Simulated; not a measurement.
# Pt(111) + 2 layers Au(111) / 5.0 Å vacuum / Pt(111) under bias

Aim: the current through Pt(111) + 2 layers Au(111) / 5.0 Å vacuum / Pt(111) against voltage, with the density solved under bias.

Method: plane-wave DFT, PBE, PAW files; density and current solved under bias between two reservoirs (Landauer), atoms on ideal sites.

### Step 1. The starting structure

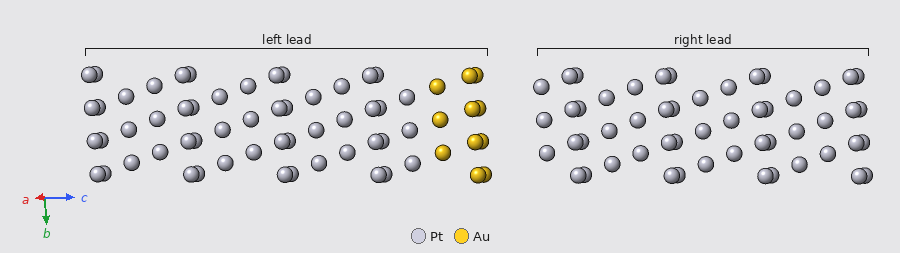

The cell as given, from the side, with the c axis across the page (platinum light grey, gold yellow). 1×3×1 cells are drawn. Some periodic images of atoms are drawn too.

The cell holds 24 atoms: 22 Pt and 2 Au. Cell: a = 2.773 Å, b = 2.773 Å, c = 69.236 Å, α = 90.0°, β = 90.0°, γ = 120.0°. It derives from Pt and Au. Regions: left lead, 13 atoms (11 Pt and 2 Au); right lead, 11 atoms (11 Pt). Vacuum lies along c.

### Step 2. The bias sweep

The density is solved on a 8×8 mesh with one point along the slab's normal, since vacuum closes the cell; the transmission takes a finer 18×18 mesh, because tunnelling weighs small parts of the zone. The current is taken at 300 K, and the energy step of 0.036 eV resolves that Fermi function; the density is filled with the wider smearing of 0.1 eV, which the coarser mesh needs. The outer part of each lead acts as a reservoir. Both signs of the bias are run because the two electrodes differ.

Input file input.yaml:

```yaml
crystal:
  lattice:
    - [2.7731313745, 0.0, 0.0]
    - [-1.3865656872, 2.4016022183, 0.0]
    - [0.0, 0.0, 69.2364499509]
  atoms:
    - { symbol: Pt, position: [0.0, 0.0, 0.1011028151] }
    - { symbol: Pt, position: [0.3333333333, 0.6666666667, 0.133805998] }
    - { symbol: Pt, position: [0.6666666667, 0.3333333333, 0.1665091809] }
    - { symbol: Pt, position: [0.0, 0.0, 0.1992123638] }
    - { symbol: Pt, position: [0.3333333333, 0.6666666667, 0.2319155467] }
    - { symbol: Pt, position: [0.6666666667, 0.3333333333, 0.2646187296] }
    - { symbol: Pt, position: [0.0, 0.0, 0.2973219125] }
    - { symbol: Pt, position: [0.3333333333, 0.6666666667, 0.3300250954] }
    - { symbol: Pt, position: [0.6666666667, 0.3333333333, 0.3627282783] }
    - { symbol: Pt, position: [0.0, 0.0, 0.3954314612] }
    - { symbol: Pt, position: [0.3333333333, 0.6666666667, 0.4281346441] }
    - { symbol: Au, position: [0.6666666667, 0.3333333333, 0.4628738435] }
    - { symbol: Au, position: [0.0, 0.0, 0.4996490594] }
    - { symbol: Pt, position: [0.6666666667, 0.3333333333, 0.5718653559] }
    - { symbol: Pt, position: [0.0, 0.0, 0.6045685388] }
    - { symbol: Pt, position: [0.3333333333, 0.6666666667, 0.6372717217] }
    - { symbol: Pt, position: [0.6666666667, 0.3333333333, 0.6699749046] }
    - { symbol: Pt, position: [0.0, 0.0, 0.7026780875] }
    - { symbol: Pt, position: [0.3333333333, 0.6666666667, 0.7353812704] }
    - { symbol: Pt, position: [0.6666666667, 0.3333333333, 0.7680844533] }
    - { symbol: Pt, position: [0.0, 0.0, 0.8007876362] }
    - { symbol: Pt, position: [0.3333333333, 0.6666666667, 0.8334908191] }
    - { symbol: Pt, position: [0.6666666667, 0.3333333333, 0.866194002] }
    - { symbol: Pt, position: [0.0, 0.0, 0.8988971849] }
kpoints:
  mp_grid: { grid: [8, 8, 1] }
hamiltonian:
  xc: pbe
scf:
  occupations: { method: fermi_dirac, width: 0.1 }
  max_iter: 80
output:
  current_voltage:
    leads: [[4, 5], [17, 18]]
    bias: [0.5, -0.5, 1.0, -1.0]
    kmesh: [18, 18]
    de: 0.036
    electrode_ends: [12, 13]
  write_potential: true
  write_density: true
  volumetric_format: npy
  elf: true
```

The run is started by

```
dft run input.yaml --threads 4 --pin off --max-ram 15360MiB --backend cpu --events-out ev --progress --plain --runs-dir out
```

Numbers of over 12 decimals in the logs are rounded to 6 here.

The log of the run:

```text
Engine: dft, aarch64-unknown-linux-gnu
Pseudopotentials: kind: paw
Pseudopotential: Pt, paw, valence charge 18, recommended cutoff 420 eV (normal), Pt.paw
Pseudopotential: Au, paw, valence charge 19, recommended cutoff 420 eV (normal), Au.paw
Functional definition: PBE
  parameter kappa = 0.804
  parameter beta = 0.066725
  exchange = pbe_x(kappa = kappa, mu = beta*pi^2/3)
  correlation = pbe_c(beta = beta)
Crystal: 24 atoms, lattice volume = 461.112 Å³
Basis set: ecut = 420 eV, 9063 PW (Γ)
Bands: 261, of which v1, the nominal top of the filled ones, is band 217 counted from 1 (216 counted from 0)
Symmetry: 6 space group operations
Space group: P3m1 (ITA 156), of the structure as read, at distance tolerance 7.7e-5 Å
k-points: 10 of 64 (time reversal used)
Non-local potential: Pt, projectors of the file, l = 0: 3, l = 1: 2, l = 2: 2, l = 3: 1
Non-local potential: Au, projectors of the file, l = 0: 3, l = 1: 2, l = 2: 2, l = 3: 1
PAW form: soft (Blöchl's): semilocal exchange-correlation on the pseudo side does not see the compensation charge
PAW one-centre angular grid: Pt, 590 points (default); XC on 64 Gauss nodes
PAW one-centre angular grid: Au, 590 points (default); XC on 64 Gauss nodes
Initial density: superposition of atomic densities (neutral atoms: chi_scale 0, normalization atom), corrected by the library's trained network
Initial wavefunctions: pseudopotential atomic-orbital guess
Functional: x = pbe(κ = 0.804, μ = 0.219515), c = pbe(β = 0.066725)
SCF iter   1: F=—  HF=-301803.921801 eV  |F-HF|=—  |Δ(HF+E_count)|=         —  Δρ=3.67e-2  dr2=1.50e3  ethr=1.77e-3  ⟨swp⟩=6.7  Hψ=10087  notcnv=0  defer=108
preconditioner: auto → LDOS  [metal: Δε(μ)=0.010 eV  Ē_g=8.558 eV  σ=0.100 eV  W_gap=0.03  n_scr=148 (ndim 8)  ℏωp=26.9 eV  f_vac=0.188  D(μ)=34.79/eV (n_scr^D=422)  β→1.0]
SCF iter   2: F=—  HF=-301803.083671 eV  |F-HF|=—  |Δ(HF+E_count)|=   8.38e-1  Δρ=1.65e-2  dr2=1.30e2  ethr=1.77e-3  ⟨swp⟩=1.8  Hψ=3056  notcnv=0  defer=144
SCF iter   3: F=—  HF=-301802.951579 eV  |F-HF|=—  |Δ(HF+E_count)|=   1.32e-1  Δρ=1.96e-3  dr2=1.25e0  ethr=1.77e-3  ⟨swp⟩=1.4  Hψ=2422  notcnv=0  defer=144
SCF iter   4: F=—  HF=-301802.952833 eV  |F-HF|=—  |Δ(HF+E_count)|=   1.25e-3  Δρ=5.70e-4  dr2=1.92e-2  ethr=2.89e-4  ⟨swp⟩=1.2  Hψ=3017  notcnv=0  defer=144
SCF iter   5: F=—  HF=-301802.952842 eV  |F-HF|=—  |Δ(HF+E_count)|=   9.07e-6  Δρ=2.28e-4  dr2=2.58e-3  ethr=4.43e-6  ⟨swp⟩=1.7  Hψ=2609  notcnv=0  defer=144
SCF iter   6: F=—  HF=-301802.952915 eV  |F-HF|=—  |Δ(HF+E_count)|=   7.29e-5  Δρ=9.17e-5  dr2=2.22e-4  ethr=5.95e-7  ⟨swp⟩=2.0  Hψ=2745  notcnv=0  defer=144
SCF iter   7: F=—  HF=-301802.952869 eV  |F-HF|=—  |Δ(HF+E_count)|=   4.66e-5  Δρ=4.09e-5  dr2=4.18e-5  ethr=5.11e-8  ⟨swp⟩=2.3  Hψ=3409  notcnv=0  defer=144
SCF iter   8: F=—  HF=-301802.953528 eV  |F-HF|=—  |Δ(HF+E_count)|=   6.60e-4  Δρ=1.90e-5  dr2=1.12e-5  ethr=9.64e-9  ⟨swp⟩=2.4  Hψ=3656  notcnv=0  defer=144
SCF iter   9: F=—  HF=-301802.953528 eV  |F-HF|=—  |Δ(HF+E_count)|=   1.06e-7  Δρ=8.86e-6  dr2=1.63e-6  ethr=2.58e-9  ⟨swp⟩=2.0  Hψ=3453  notcnv=0  defer=144
SCF iter  10: F=—  HF=-301802.953528 eV  |F-HF|=—  |Δ(HF+E_count)|=   1.52e-8  Δρ=4.43e-6  dr2=4.65e-7  ethr=3.76e-10  ⟨swp⟩=2.4  Hψ=3733  notcnv=0  defer=144
SCF iter  11: F=—  HF=-301802.953528 eV  |F-HF|=—  |Δ(HF+E_count)|=   7.63e-9  Δρ=1.89e-6  dr2=1.09e-7  ethr=1.07e-10  ⟨swp⟩=1.8  Hψ=2551  notcnv=0  defer=144
SCF iter  12: F=-301802.953528 eV  HF=-301802.953528 eV  |F-HF|=1.51e-8  |Δ(HF+E_count)|=   1.40e-9  Δρ=6.60e-7  dr2=1.62e-8  ethr=2.30e-11  ⟨swp⟩=12.4  Hψ=9438  notcnv=0
SCF 1 converged in 12 iterations: F = -301802.953528 eV  dr2 = 1.62e-8
  greatest PAW one-centre occupation: 1.000 electrons in one spin orbital (limit 2), on the Au atom at site 12 (counted from 0), in its partial waves of l = 0
bias +0 V, iteration  1: dr2 1.80e-1 eV, mean Fermi level 17.1576 eV
bias +0 V, iteration  2: dr2 4.24e-3 eV, mean Fermi level 17.1544 eV
bias +0 V, iteration  3: dr2 2.49e-3 eV, mean Fermi level 17.1573 eV
bias +0 V, iteration  4: dr2 3.54e-4 eV, mean Fermi level 17.1574 eV
bias +0 V, iteration  5: dr2 6.96e-5 eV, mean Fermi level 17.1581 eV
bias +0 V, iteration  6: dr2 1.15e-5 eV, mean Fermi level 17.1581 eV
bias +0 V, iteration  7: dr2 3.25e-6 eV, mean Fermi level 17.1581 eV
bias +0 V, iteration  8: dr2 3.57e-7 eV, mean Fermi level 17.1580 eV
bias +0 V, iteration  9: dr2 1.25e-7 eV, mean Fermi level 17.1580 eV
bias +0 V, iteration 10: dr2 8.40e-9 eV, mean Fermi level 17.1580 eV
bias +0.5 V, iteration  1: dr2 2.51e3 eV, mean Fermi level 17.1838 eV
bias +0.5 V, iteration  2: dr2 5.67e2 eV, mean Fermi level 17.1513 eV
bias +0.5 V, iteration  3: dr2 2.16e0 eV, mean Fermi level 17.1412 eV
bias +0.5 V, iteration  4: dr2 8.01e-1 eV, mean Fermi level 17.1421 eV
bias +0.5 V, iteration  5: dr2 4.29e-2 eV, mean Fermi level 17.1421 eV
bias +0.5 V, iteration  6: dr2 5.23e-3 eV, mean Fermi level 17.1418 eV
bias +0.5 V, iteration  7: dr2 1.96e-4 eV, mean Fermi level 17.1418 eV
bias +0.5 V, iteration  8: dr2 2.34e-4 eV, mean Fermi level 17.1421 eV
bias +0.5 V, iteration  9: dr2 1.46e-5 eV, mean Fermi level 17.1420 eV
bias +0.5 V, iteration 10: dr2 9.16e-7 eV, mean Fermi level 17.1420 eV
bias +0.5 V, iteration 11: dr2 1.05e-7 eV, mean Fermi level 17.1420 eV
bias +0.5 V, iteration 12: dr2 6.56e-8 eV, mean Fermi level 17.1420 eV
bias -0.5 V, iteration  1: dr2 7.71e-4 eV, mean Fermi level 17.1740 eV
bias -0.5 V, iteration  2: dr2 2.78e-4 eV, mean Fermi level 17.1745 eV
bias -0.5 V, iteration  3: dr2 4.29e-5 eV, mean Fermi level 17.1743 eV
bias -0.5 V, iteration  4: dr2 3.97e-6 eV, mean Fermi level 17.1745 eV
bias -0.5 V, iteration  5: dr2 1.23e-6 eV, mean Fermi level 17.1744 eV
bias -0.5 V, iteration  6: dr2 2.65e-7 eV, mean Fermi level 17.1744 eV
bias -0.5 V, iteration  7: dr2 4.90e-8 eV, mean Fermi level 17.1744 eV
bias +1 V, iteration  1: dr2 1.25e-2 eV, mean Fermi level 17.1252 eV
bias +1 V, iteration  2: dr2 2.66e-2 eV, mean Fermi level 17.1236 eV
bias +1 V, iteration  3: dr2 4.04e-3 eV, mean Fermi level 17.1239 eV
bias +1 V, iteration  4: dr2 1.32e-3 eV, mean Fermi level 17.1239 eV
bias +1 V, iteration  5: dr2 1.89e-4 eV, mean Fermi level 17.1239 eV
bias +1 V, iteration  6: dr2 1.12e-4 eV, mean Fermi level 17.1239 eV
bias +1 V, iteration  7: dr2 1.16e-5 eV, mean Fermi level 17.1238 eV
bias +1 V, iteration  8: dr2 1.19e-6 eV, mean Fermi level 17.1238 eV
bias +1 V, iteration  9: dr2 5.90e-7 eV, mean Fermi level 17.1238 eV
bias +1 V, iteration 10: dr2 4.92e-8 eV, mean Fermi level 17.1238 eV
bias -1 V, iteration  1: dr2 1.87e-2 eV, mean Fermi level 17.1923 eV
bias -1 V, iteration  2: dr2 5.68e-3 eV, mean Fermi level 17.1914 eV
bias -1 V, iteration  3: dr2 2.15e-2 eV, mean Fermi level 17.1903 eV
bias -1 V, iteration  4: dr2 1.76e-3 eV, mean Fermi level 17.1903 eV
bias -1 V, iteration  5: dr2 1.90e-3 eV, mean Fermi level 17.1903 eV
bias -1 V, iteration  6: dr2 3.78e-4 eV, mean Fermi level 17.1903 eV
bias -1 V, iteration  7: dr2 5.33e-5 eV, mean Fermi level 17.1903 eV
bias -1 V, iteration  8: dr2 1.00e-5 eV, mean Fermi level 17.1902 eV
bias -1 V, iteration  9: dr2 3.86e-5 eV, mean Fermi level 17.1901 eV
bias -1 V, iteration 10: dr2 1.50e-6 eV, mean Fermi level 17.1902 eV
bias -1 V, iteration 11: dr2 8.13e-8 eV, mean Fermi level 17.1902 eV
transmission: 176 of 1739 steps passed
transmission: 349 of 1739 steps passed
[...]
transmission: 1739 of 1739 steps passed
WARN: The output density's exchange-correlation potential varies sharply where the density is thin. Do not read a vacuum level from v_tot or v_xc, or from such a field of the output density. On a cell that repeats whose density bears no net charge and no dipole along the vacuum's axis use v_es (v_loc + v_h of the components); under efield.dipole_correction with no amplitude use v_es + v_field, which holds any externa [...]
SCF converged after 12 iterations
Free energy (F): -301802.953528 eV
Harris-Foulkes:  -301802.953528 eV  (|F-HF|=1.51e-8)
Internal energy: -301801.642286 eV  (E = F + TS)
E sigma→0 (E₀):  -301802.297907 eV
Entropy (-TS):   -1.311242 eV (-54.635 meV/atom)
Fermi energy:    17.154845 eV
--- Per-component energies (eV) ---
  E_band       = -5792.630574
  E_kinetic    = 15246.256620
  E_local      = -733612.050326  (includes V_loc(G=0)·N_el)
  E_nonlocal   = 4544.689512
  E_hartree    = 361157.893565
  E_xc         = -6218.482713
  E_vxc        = -7217.320237  (∫ρ·V_xc dr)
  E_paw        = -227401.657608  (= ΣΔE_a)
  E_vpaw       = -7070.025300  (= ΣTr[D̂ρ^β])
  E_aug_tail   = 0.007322  (compensation charges beyond the density's cutoff)
  E_ewald      = 284481.701342
  E_smearing   = -1.311242  (= −TS)
  E_closure    = -0.000000  (closes the sum)
  Σ components = -301802.953528   (vs F -301802.953528, Δ=0.00e0)
--- Band table (eV; the first three rows and the last of 10) ---
  k-point 0: bands = [... 213 lower, 15.8974, 15.9328, 15.9328, 16.0203, 16.1387, 16.2024, 16.2024, 16.2429, ... 40 higher]
  k-point 1: bands = [... 213 lower, 15.8104, 15.8300, 15.9733, 15.9963, 16.0107, 16.1506, 16.2463, 16.2786, ... 40 higher]
  k-point 2: bands = [... 213 lower, 16.0691, 16.1902, 16.1975, 16.2027, 16.3464, 16.3653, 16.5854, 16.6192, ... 40 higher]
  k-point 9: bands = [... 213 lower, 17.1911, 17.2022, 17.2095, 20.5615, 20.7364, 21.0811, 21.0826, 21.0842, ... 40 higher]
--- Current–voltage curve ---
  leads      : [4, 5] from 7.00 to 29.64 and [17, 18] from 39.59 to 62.24 Å, reservoirs outside 21.41 and 47.83
  electrodes : end at 34.59 and 39.59 Å
  density    : 276 bands, filled at a thermal energy of 1.000e-1 eV; current at 300 K
  bias (V)   current (A)   every other point   every other energy   edges, levels   drop (V)   electrons moved   misfit (meV)   iterations
        +0      0.0000e0            0.0000e0             0.0000e0        0.0000e0     +0.000            0.00e0           30.8   10
      +0.5     1.5165e-6           1.3454e-6            1.5178e-6      4.7316e-10     +0.495           6.69e-3           30.9   12
      -0.5    -1.7808e-6          -1.6502e-6           -1.7819e-6       1.3129e-9     -0.495          -7.18e-3           31.7   7
        +1     2.8196e-6           2.3845e-6            2.8205e-6      5.2239e-10     +0.991           1.35e-2           30.9   10
        -1    -3.7078e-6          -3.4109e-6           -3.7105e-6      9.6897e-10     -0.989          -1.45e-2           32.1   11
  At 0 V the conductance is 3.3007e-6 S, 4.9560e13 S/m².
```

It took 17 min on 4 threads of Arm Neoverse V1, shared host; peak memory 3.5 GiB.

Numbers from this step:

```yaml
free_energy: -301802.9535 eV
energy_at_zero_smearing: -301802.2979 eV
fermi_energy: 17.15 eV
conductance_at_0_v: 4.96e13 S/m²
conductance_at_0_v_per_cell: 0.04260 G₀
current_at_0p5_v: 1.52e-6 A
voltage_drop_at_0p5_v: 0.4954 V
current_at_minus_0p5_v: -1.78e-6 A
voltage_drop_at_minus_0p5_v: -0.4951 V
current_at_1_v: 2.82e-6 A
voltage_drop_at_1_v: 0.9909 V
current_at_minus_1_v: -3.71e-6 A
voltage_drop_at_minus_1_v: -0.9893 V
cell_area: 6.660 Å²
i_v_at_the_lowest_positive_bias_per_cell: 0.03915 G₀
```

Cell area 6.660 Å². Table of current through one cell, I by bias:

```tsv
bias (V)	current through one cell, I (μA)
-1.000	-3.71
-0.500	-1.78
0.000	0
0.500	1.52
1.000	2.82
```

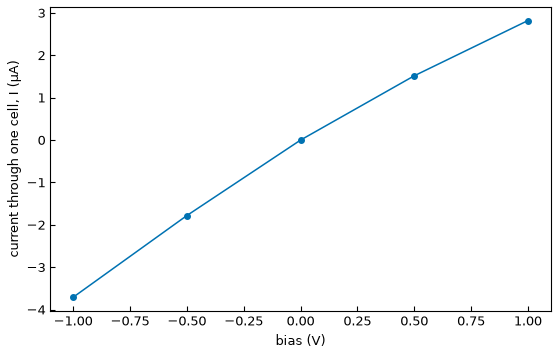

Current through one cell, I, plotted against bias.

Curves for up to five of the biases; the window between the two Fermi levels is ±V/2. Transmission per spin, zone mean against energy, zero at the mean Fermi level; read off at these points:

```tsv
energy (eV)	0 V	0.5 V	-0.5 V	1 V	-1 V
-0.70	-	-	-	0.0158	0.0501
-0.60	-	-	-	0.0191	0.0502
-0.50	-	0.0312	0.0487	0.0213	0.0533
-0.40	-	0.0405	0.0538	0.0235	0.0540
-0.36	-	0.0430	0.0541	0.0241	0.0597
-0.30	-	0.0421	0.0551	0.0276	0.0618
-0.25	0.0452	0.0395	0.0555	0.0311	0.0529
-0.20	0.0454	0.0388	0.0528	0.0356	0.0538
-0.10	0.0434	0.0391	0.0526	0.0419	0.0504
-0.04	0.0445	0.0385	0.0454	0.0400	0.0512
0.00	0.0405	0.0380	0.0440	0.0399	0.0480
0.07	0.0426	0.0383	0.0436	0.0401	0.0449
0.10	0.0426	0.0390	0.0411	0.0408	0.0445
0.20	0.0377	0.0401	0.0391	0.0409	0.0432
0.30	-	0.0403	0.0358	0.0413	0.0409
0.40	-	0.0405	0.0355	0.0407	0.0379
0.50	-	0.0409	0.0345	0.0397	0.0372
0.60	-	-	-	0.0397	0.0362
0.70	-	-	-	0.0403	0.0313
```

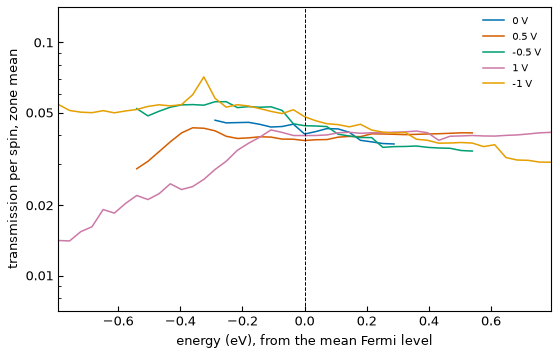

Transmission per spin, zone mean against energy.

Table of open channels of the leads at 0 V, zone mean by energy, zero at the Fermi level:

```tsv
energy (eV)	channels left	channels right
-0.288	1.84	1.84
-0.252	1.97	1.97
-0.216	2.06	2.06
-0.180	2.08	2.08
-0.144	2.12	2.04
-0.108	1.93	1.93
-0.072	1.90	1.90
-0.036	1.95	1.91
0.000	1.84	1.84
0.036	1.79	1.79
0.072	1.72	1.72
0.108	1.60	1.60
0.144	1.44	1.44
0.180	1.29	1.23
0.216	1.19	1.16
0.252	1.21	1.21
0.288	1.05	1.05
```

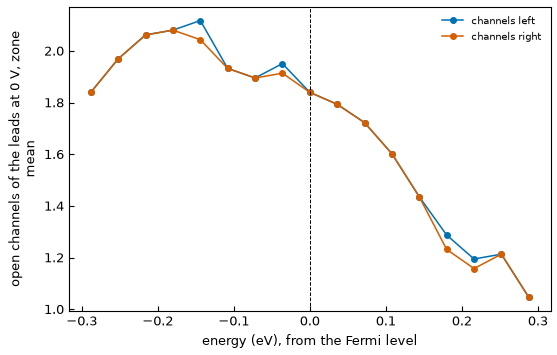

Open channels of the leads at 0 V, zone mean, plotted against energy.

Table of Hartree potential energy less that at 0 V, planar mean by z:

```tsv
z (Å)	0.5 V (eV)	-0.5 V (eV)	1 V (eV)	-1 V (eV)
10	0.234	-0.233	0.466	-0.467
20	0.231	-0.232	0.461	-0.464
30	0.230	-0.231	0.460	-0.462
40	-0.261	0.262	-0.523	0.523
50	-0.263	0.263	-0.529	0.524
60	-0.266	0.266	-0.534	0.532
```

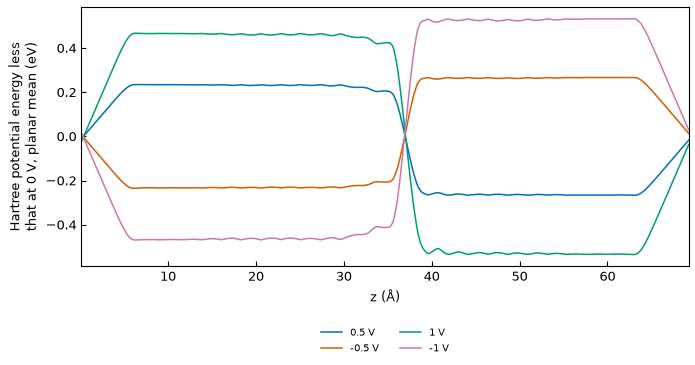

Hartree potential energy less that at 0 V, planar mean against z.

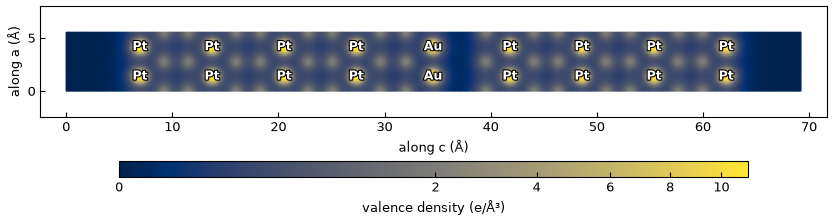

Valence density in the ca plane at fractional y = 1.000, with atoms of Pt and Au within 0.2 Å of it. It is the smooth field of the valence electrons, not physical close to the nuclei. The map starts off the cell's origin, so that atoms lie inside it. The colour scale is stretched toward low values.

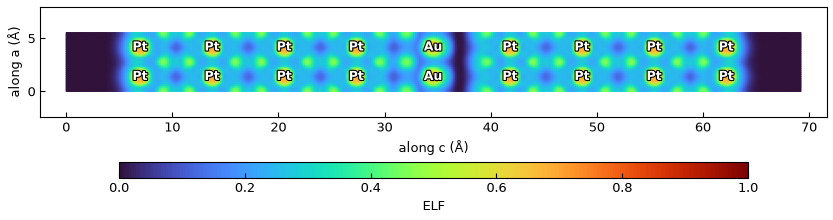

ELF in the ca plane at fractional y = 1.000, with atoms of Pt and Au within 0.2 Å of it. It is the smooth field of the valence electrons, not physical close to the nuclei. The map starts off the cell's origin, so that atoms lie inside it.

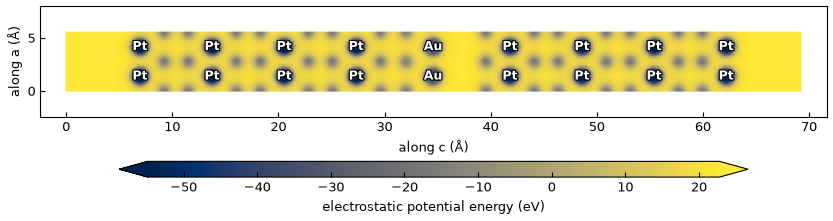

Electrostatic potential energy in the ca plane at fractional y = 1.000, with atoms of Pt and Au within 0.2 Å of it. With pseudopotentials it is smooth inside the atoms' cores, unlike the true potential. The map starts off the cell's origin, so that atoms lie inside it.

The biased cycles converged, and the potential of a lead differs from one period to the next by at most 32 meV, within some hundredths of an eV as wanted.

By hand: at 1 V the transmission averages 0.0364 per spin between −V/2 and V/2, so I ≈ G0 T V = 7.748×10⁻⁵ S × 0.0364 × 1 V = 2.8e-6 A, against 2.8e-6 A from the program's sum.

### Step 3. Differences of the sweep

This step: plane-wave DFT, PBE, PAW files; density and current solved under bias between two reservoirs (Landauer), differences of the sweep.

Table of dI/dV by differences by bias:

```tsv
bias (V)	dI/dV by differences (G0 a cell)
-0.750	0.0497
-0.250	0.0460
0.250	0.0391
0.750	0.0336
```

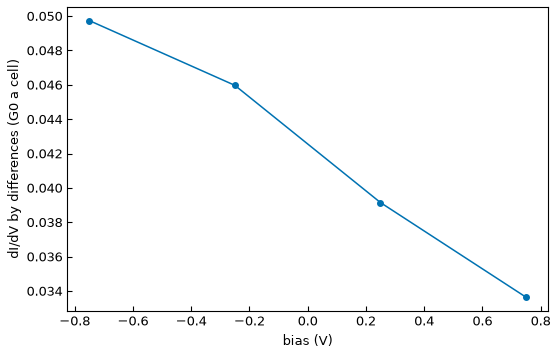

dI/dV by differences, plotted against bias.

Rectification, by row:

```tsv
|V| (V)	I(+V) / |I(-V)|
0.5	0.8516
1	0.7604
```

[end of part 1 of 2]

[Logs are printed without paths, hosts, clocks, repeated set-up lines and the standing remarks that a program may print on its own settings, such as how far it seeks lower states.]

[Hosts, paths, dates, database ids (printed as entryN), source tags and the programs' standing remarks are cut or masked in the printed files.]
